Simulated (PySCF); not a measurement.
# CF4: geometry relaxation

The run: geometry relaxation of CF4. Method and program: B3LYP/6-31G*, RKS (PySCF 2.14.0).

The geometry comes from this level: PBE0-D4/def2-TZVP symmetrised. Figures and captions count atoms from 1; the log counts them from 0 in places.

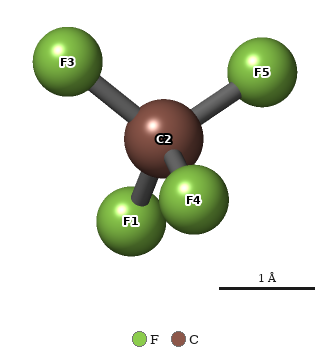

**Figure 1.** The starting structure (ball-and-stick view, seen at an oblique angle; atoms are numbered from 1 in the order of the input).

## Input file (input.py)
```python
# FC(F)(F)F
import numpy
from pyscf import gto, dft, symm
from pyscf.hessian import thermo
from pyscf.geomopt.geometric_solver import kernel as optimise

mol = gto.M(
    atom=[
    ('F', (-0.860122, 0.040090, 0.997815)),
    ('C', (-0.000004, 0.000007, -0.000019)),
    ('F', (1.147505, -0.486663, 0.428303)),
    ('F', (-0.474020, -0.771217, -0.957904)),
    ('F', (0.186639, 1.217786, -0.468202)),
],
    max_memory=1860,
    charge=0,
    basis='6-31g*',
    verbose=3,
)

mf = dft.RKS(mol)
mf.xc = 'b3lyp'
mf.grids.level = 4
mf.conv_tol = 1e-10
converged, mol_eq = optimise(mf, maxsteps=80)
print('converged:', converged)
print(mol_eq.tostring())

mf.reset(mol_eq)
mol = mol_eq
mf.kernel()
etot = mf.e_tot
print('E(%s) = %.9f' % ('B3LYP', etot))
hess = mf.Hessian().kernel()
modes = thermo.harmonic_analysis(mol, hess)
print('frequencies (1/cm)', numpy.round(modes['freq_wavenumber'], 1))
symm.geom.TOLERANCE = 1e-3  # for the symmetry number
th = thermo.thermo(mf, modes['freq_au'], 298.15, 101325)
thermo.dump_thermo(mol, th)
```

Machine: 1 thread of Intel Xeon @ 2.50GHz (Skylake/Cascade Lake), 189 GiB of memory available, shared host.

Launched with:
```bash
OMP_NUM_THREADS=1 python input.py
```

## The program's output
```
#|     Arguments passed to driver run_optimizer():      |#
customengine              <pyscf.geomopt.geometric_solver.PySCFEngine object>
maxiter                   80
----------------------------------------------------------
Custom engine selected.
Bonds will be generated from interatomic distances less than 1.20 times sum of covalent radii
15 internal coordinates being used (instead of 15 Cartesians)
Internal coordinate system (atoms numbered from 1):
Distance 1-2
Distance 2-3
Distance 2-4
Distance 2-5
Angle 1-2-3
Angle 1-2-4
Angle 1-2-5
Angle 3-2-4
Angle 3-2-5
Angle 4-2-5
Translation-X 1-5
Translation-Y 1-5
Translation-Z 1-5
Rotation-A 1-5
Rotation-B 1-5
Rotation-C 1-5
<class 'geometric.internal.Distance'> : 4
<class 'geometric.internal.Angle'> : 6
<class 'geometric.internal.TranslationX'> : 1
<class 'geometric.internal.TranslationY'> : 1
<class 'geometric.internal.TranslationZ'> : 1
<class 'geometric.internal.RotationA'> : 1
<class 'geometric.internal.RotationB'> : 1
<class 'geometric.internal.RotationC'> : 1
> ===== Optimization Info: ====
> Job type: Energy minimization
> Maximum number of optimization cycles: 80
> Initial / maximum trust radius (Angstrom): 0.100 / 0.300
> Convergence Criteria:
> Will converge when all 5 criteria are reached:
>  |Delta-E| < 1.00e-06
>  RMS-Grad  < 3.00e-04
>  Max-Grad  < 4.50e-04
>  RMS-Disp  < 1.20e-03
>  Max-Disp  < 1.80e-03
> === End Optimization Info ===

Geometry optimization cycle 1
Cartesian coordinates (Angstrom)
 Atom        New coordinates             dX        dY        dZ
   F  -0.860122   0.040090   0.997815    0.000000  0.000000  0.000000
   C  -0.000004   0.000007  -0.000019    0.000000  0.000000  0.000000
   F   1.147505  -0.486663   0.428303    0.000000  0.000000  0.000000
   F  -0.474020  -0.771217  -0.957904    0.000000  0.000000  0.000000
   F   0.186639   1.217786  -0.468202   -0.000000  0.000000  0.000000

WARN: Mole.unit (angstrom) is changed to Bohr

converged SCF energy = -437.471789737607
--------------- RKS_Scanner gradients ---------------
         x                y                z
0 F     0.0086181859    -0.0003875328    -0.0100183703
1 C    -0.0000043560     0.0000081284    -0.0000233273
2 F    -0.0115061852     0.0048618465    -0.0043099816
3 F     0.0047573373     0.0077119741     0.0096255772
4 F    -0.0018833021    -0.0122103706     0.0047197536
----------------------------------------------
cycle 1: E = -437.471789738  dE = -437.472  norm(grad) = 0.02644
Step    0 : Gradient = 1.182e-02/1.323e-02 (rms/max) Energy = -437.4717897376
Hessian Eigenvalues: 5.00000e-02 5.00000e-02 5.00000e-02 ... 6.24363e-01 6.24421e-01 6.24425e-01

Geometry optimization cycle 2
Cartesian coordinates (Angstrom)
 Atom        New coordinates             dX        dY        dZ
   F  -0.867269   0.040454   1.006382   -0.007147  0.000364  0.008567
   C   0.000180   0.000165   0.000072    0.000184  0.000158  0.000091
   F   1.157443  -0.490551   0.432119    0.009938 -0.003888  0.003816
   F  -0.477813  -0.777490  -0.966087   -0.003793 -0.006273 -0.008183
   F   0.188426   1.228270  -0.472157    0.001787  0.010484 -0.003955
converged SCF energy = -437.472351077168
--------------- RKS_Scanner gradients ---------------
         x                y                z
0 F     0.0001154198    -0.0000070522    -0.0001344836
1 C    -0.0000096416    -0.0000010161    -0.0000049033
2 F    -0.0001603572     0.0000666277    -0.0000628788
3 F     0.0000645871     0.0001125330     0.0001345943
4 F    -0.0000274960    -0.0001864459     0.0000612566
----------------------------------------------
cycle 2: E = -437.472351077  dE = -0.00056134  norm(grad) = 0.000374037
Step    1 : Displace = 1.002e-02/1.123e-02 (rms/max) Trust = 1.000e-01 (=) Grad = 1.673e-04/1.982e-04 (rms/max) E (change) = -437.4723510772 (-5.613e-04) Quality = 1.003
Hessian Eigenvalues: 4.99987e-02 5.00000e-02 5.00000e-02 ... 6.24362e-01 6.24400e-01 6.24424e-01

Geometry optimization cycle 3
Cartesian coordinates (Angstrom)
 Atom        New coordinates             dX        dY        dZ
   F  -0.867226   0.040554   1.006511    0.000042  0.000100  0.000130
   C   0.000377   0.000335   0.000130    0.000197  0.000170  0.000058
   F   1.157762  -0.490430   0.432280    0.000318  0.000121  0.000161
   F  -0.477611  -0.777422  -0.966175    0.000202  0.000068 -0.000088
   F   0.188604   1.228634  -0.472073    0.000178  0.000365  0.000084
converged SCF energy = -437.472351202803
--------------- RKS_Scanner gradients ---------------
         x                y                z
0 F     0.0000042107    -0.0000026595    -0.0000068151
1 C    -0.0000022393     0.0000005029    -0.0000085956
2 F    -0.0000093386    -0.0000036749    -0.0000010453
3 F    -0.0000048711    -0.0000013407     0.0000083016
4 F    -0.0000052162    -0.0000082317     0.0000017467
----------------------------------------------
cycle 3: E = -437.472351203  dE = -1.25635e-07  norm(grad) = 2.10871e-05
```

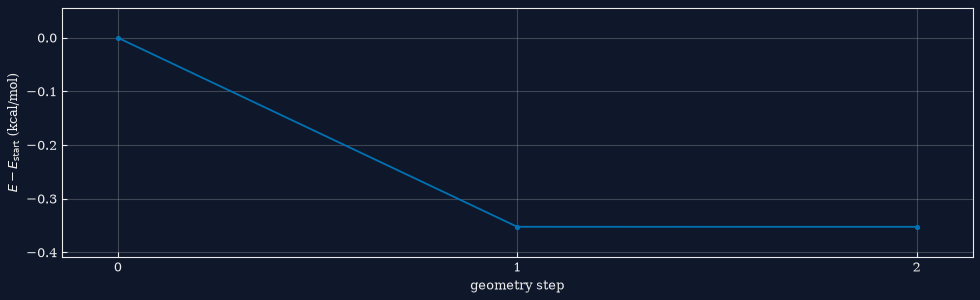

**Figure 2.** Progress of the relaxation, step by step (steps are counted from 0). The largest moves after the best rigid fit, 0.011 Å, are those of F1, F3, F4 and F5. C stays in place. Distances before and after: C2–F3 1.318 → 1.329 Å. After 2 geometry steps the energy has fallen by 0.35 kcal/mol. The largest force component goes from 0.63 to 0.00048 eV/Å. (Atoms are counted from 1 in the order of the input.)

```
Step    2 : Displace = 1.455e-04/1.797e-04 (rms/max) Trust = 1.414e-01 (+) Grad = 9.430e-06/1.009e-05 (rms/max) E (change) = -437.4723512028 (-1.256e-07) Quality = 1.041
Hessian Eigenvalues: 4.99987e-02 5.00000e-02 5.00000e-02 ... 6.24362e-01 6.24400e-01 6.24424e-01
Converged! =D

converged: True
F          -0.86722635        0.04055428        1.00651128
C           0.00037696        0.00033454        0.00013009
F           1.15776168       -0.49042969        0.43228021
F          -0.47761058       -0.77742196       -0.96617533
F           0.18860445        1.22863422       -0.47207297
converged SCF energy = -437.472351202778
E(B3LYP) = -437.472351203
frequencies (1/cm) [ 425.1  425.4  616.3  616.6  617.   907.5 1306.2 1306.2 1306.4]
temperature 298.1500 [K]
pressure 101325.00 [Pa]
Rotational constants [GHz] 5.64510 5.64499 5.64480
Symmetry number 3
Zero-point energy (ZPE) 0.01715 [Eh]   45019.427 [J/mol]
                           tot       elec      trans        rot        vib
Entropy [J/mol/K]       273.542      0.000    164.586     95.442     13.513
Cv [J/mol/K]             53.168      0.000     12.472     12.472     28.224
Cp [J/mol/K]             61.482      0.000     20.786     12.472     28.224
Internal energy [J/mol]                      3718.434   3718.434  47932.447
Internal energy [Eh]   -437.45126  -437.47235
Enthalpy [J/mol]                             6197.391   3718.434  47932.447
Enthalpy [Eh]          -437.45032
Gibbs free energy [J/mol]                  -42874.054 -24737.676  43903.414
Gibbs free energy [Eh] -437.48138
```

## Trajectory as extended XYZ (Å, eV, eV/Å), 3 frames, from step=0 to step=2
```
5
Properties=species:S:1:pos:R:3:forces:R:3 step=0 energy=-11904.21384
F    -0.8601    0.0401    0.9978   -0.4432   0.0199   0.5152
C     0.0000    0.0000    0.0000    0.0002  -0.0004   0.0012
F     1.1475   -0.4867    0.4283    0.5917  -0.2500   0.2216
F    -0.4740   -0.7712   -0.9579   -0.2446  -0.3966  -0.4950
F     0.1866    1.2178   -0.4682    0.0968   0.6279  -0.2427
5
Properties=species:S:1:pos:R:3:forces:R:3 step=1 energy=-11904.22912
F    -0.8673    0.0405    1.0064   -0.0059   0.0004   0.0069
C     0.0002    0.0002    0.0001    0.0005   0.0001   0.0003
F     1.1574   -0.4906    0.4321    0.0082  -0.0034   0.0032
F    -0.4778   -0.7775   -0.9661   -0.0033  -0.0058  -0.0069
F     0.1884    1.2283   -0.4722    0.0014   0.0096  -0.0032
5
Properties=species:S:1:pos:R:3:forces:R:3 step=2 energy=-11904.22912
F    -0.8672    0.0406    1.0065   -0.0002   0.0001   0.0003
C     0.0004    0.0003    0.0001    0.0001   0.0000   0.0004
F     1.1578   -0.4904    0.4323    0.0005   0.0002   0.0001
F    -0.4776   -0.7774   -0.9662    0.0003   0.0001  -0.0004
F     0.1886    1.2286   -0.4721    0.0003   0.0004  -0.0001
```

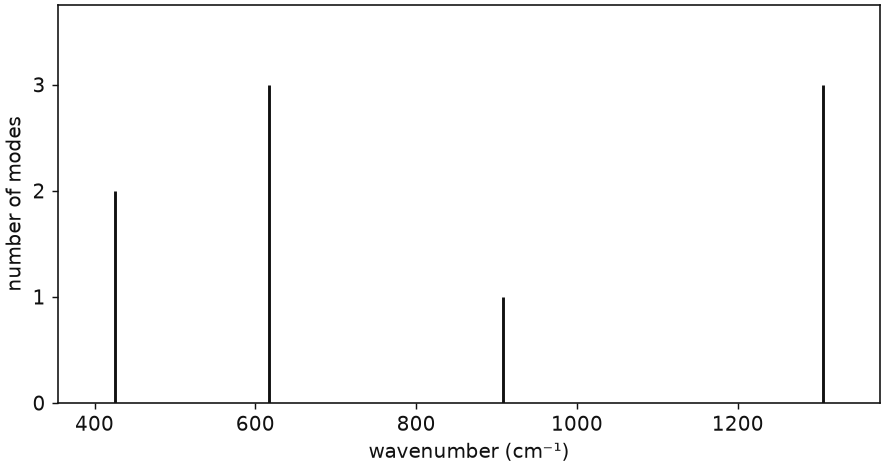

**Figure 3.** Harmonic vibrational wavenumbers from the force constants; neighbouring modes closer than 4 cm⁻¹ are counted in one stick. 9 modes from 425 to 1306 cm⁻¹, none imaginary.

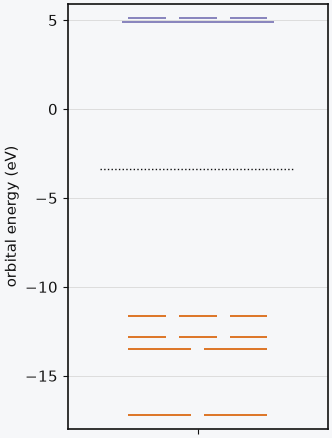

**Figure 4.** Orbital energies near the frontier; the dotted line parts filled from empty levels, and levels within 0.02 eV of each other stand side by side. Highest filled −11.65 eV, lowest empty 4.88 eV, 16.53 eV apart.

## Results in brief

```tsv
quantity	value
outcome	converged
total energy	−437.472351 hartree
basis functions	70
HOMO	−11.65 eV
LUMO	4.88 eV
zero-point energy	0.017147 hartree
dipole moment	0.00 D
wavenumbers, lowest and highest	425 and 1306 cm⁻¹
wall time	4.3 min
peak memory	0.98 GiB
```

The record of the run, not the program, notes: symmetry number missed.
